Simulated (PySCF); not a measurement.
## Single-point calculation of AlH₂SF₃

The run: single-point calculation of AlH₂SF₃, SMILES [F][Al-]([F])([F])[SH2+]. Method and program: RPA (TPSSh)/ma-def2-SVP, RKS (PySCF 2.14.0).

The geometry comes from this level: PBE0-D4/def2-TZVP.

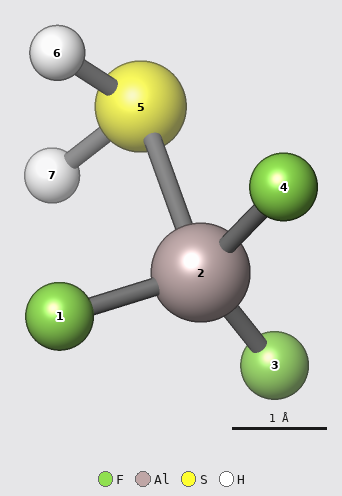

*The structure (ball-and-stick view, seen at a tilt; atoms are numbered from 1 in the order of the input). Sticks mark near contacts.*

Bond lengths as drawn: Al–F 1.65 Å, Al–S 2.46 Å and H–S 1.35 Å.

Input (calc.py)
```python
# [F][Al-]([F])([F])[SH2+]
from pyscf import gto, dft
from pyscf.gw.rpa import RPA

mol = gto.M(
    atom='''
F       -0.582800      -0.881200       1.509400
Al       0.280700      -0.968400       0.104600
F       -0.412500      -1.770100      -1.157900
F        1.924100      -0.949000       0.228600
S       -0.052000       1.330700      -0.699800
H        0.220900       1.903000       0.487200
H       -1.378300       1.335100      -0.472000
''',
    basis='ma-def2-svp',
    max_memory=1860,
    verbose=3,
)

mf = dft.RKS(mol, xc='tpssh')
mf.conv_tol = 1e-10
mf.grids.level = 4
mf.kernel()
if not mf.converged:
    mf = mf.newton().run(mf.mo_coeff, mf.mo_occ)

rpa = RPA(mf, frozen=13)
rpa.kernel()
e_exx = mf.to_hf().energy_tot(mf.make_rdm1())
e_tot = e_exx + rpa.e_corr
print(f'total energy: {e_tot:.8f} hartree')
```

Hardware: 1 thread of Arm Neoverse V1, 24 GiB of memory available, shared host.

Launch command:
```bash
OMP_NUM_THREADS=1 python calc.py
```

What the program printed
```
converged SCF energy = -941.187272624567

WARN: Even tempered Gaussians are generated as DF auxbasis for  S Al F H

E(RPA) = -939.796507524896  E_corr = -1.08395810904182  E_hf = -938.712549415854
total energy: -939.79664793 hartree
```

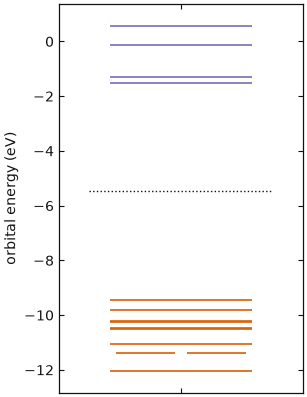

*Orbital energies near the frontier (SCF reference); the dotted line parts filled from empty levels, and levels within 0.02 eV of each other stand side by side.*

Highest filled −9.44 eV, lowest empty −1.51 eV, 7.93 eV apart.

Key numbers

```csv
quantity,value
outcome,converged
total energy,−939.796648 hartree
SCF energy,−941.187273 hartree
correlation energy,−1.083958 hartree
basis functions,102
HOMO of the SCF reference,−9.44 eV
LUMO of the SCF reference,−1.51 eV
wall time,40 s
peak memory,0.58 GiB
```
